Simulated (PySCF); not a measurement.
Single-point calculation of C₅H₃N₃

- system: C₅H₃N₃, SMILES CC(C#N)(C#N)C#N
- method: BHLYP/6-31G*, RKS (PySCF 2.14.0)

The geometry comes from this level: GFN2-xTB.

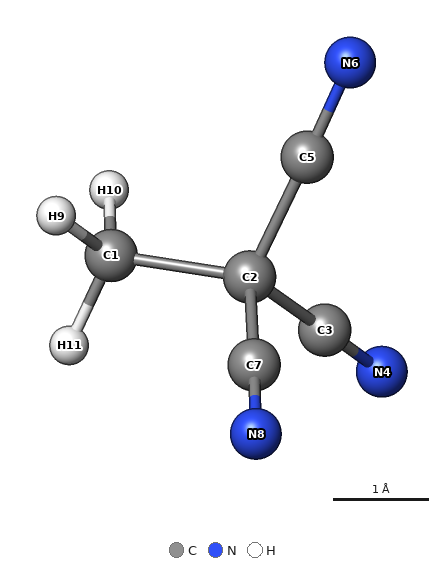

Figure 1. The structure as given in the input (ball-and-stick view, seen at a tilt; atoms are numbered from 1 in the order of the input).

## Input (job.py)
```python
# CC(C#N)(C#N)C#N
from pyscf import gto, dft

molecule = gto.M(
    atom='''
C   -0.790610  -0.600640  -0.779270
C    0.175660   0.133420   0.172630
C    1.550190   0.003190  -0.297010
N    2.617940  -0.110490  -0.679560
C   -0.157830   1.551720   0.242510
N   -0.437930   2.656030   0.283830
C    0.092690  -0.426880   1.516940
N    0.015390  -0.878420   2.560700
H   -1.812830  -0.494870  -0.420280
H   -0.717730  -0.175580  -1.778640
H   -0.534950  -1.657500  -0.821850
''',
    max_memory=1860,
    basis='6-31g*',
    verbose=3,
)

myscf = dft.RKS(molecule)
myscf.xc = 'bhandhlyp'
myscf.conv_tol = 1e-10
myscf.grids.level = 5
myscf.kernel()
if not myscf.converged:
    myscf = myscf.newton().run(myscf.mo_coeff, myscf.mo_occ)

e_tot = myscf.e_tot
print('Final energy', e_tot)
```

Launched with:
```bash
OMP_NUM_THREADS=1 python job.py
```

## What the program printed
```
converged SCF energy = -356.289801595715
Final energy -356.2898015957151
```

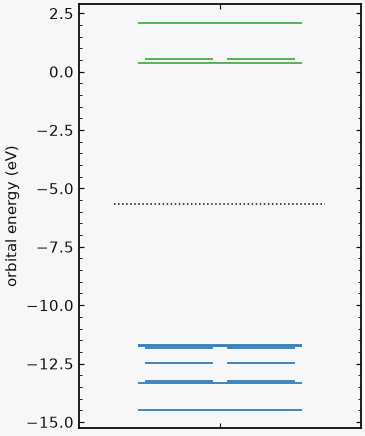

Figure 2. Orbital energies near the frontier; the dotted line parts filled from empty levels, and levels within 0.02 eV of each other stand side by side. Highest filled −11.72 eV, lowest empty 0.35 eV, 12.07 eV apart.

## Results in brief

| quantity | value |
| --- | --- |
| outcome | converged |
| total energy | −356.289802 hartree |
| basis functions | 118 |
| HOMO | −11.72 eV |
| LUMO | 0.35 eV |
| dipole moment | 3.92 D |
| hardware | 1 thread of Intel Xeon @ 2.50GHz (Skylake/Cascade Lake), 189 GiB of memory available, shared host |
| wall time | 68 s |
| peak memory | 0.67 GiB |
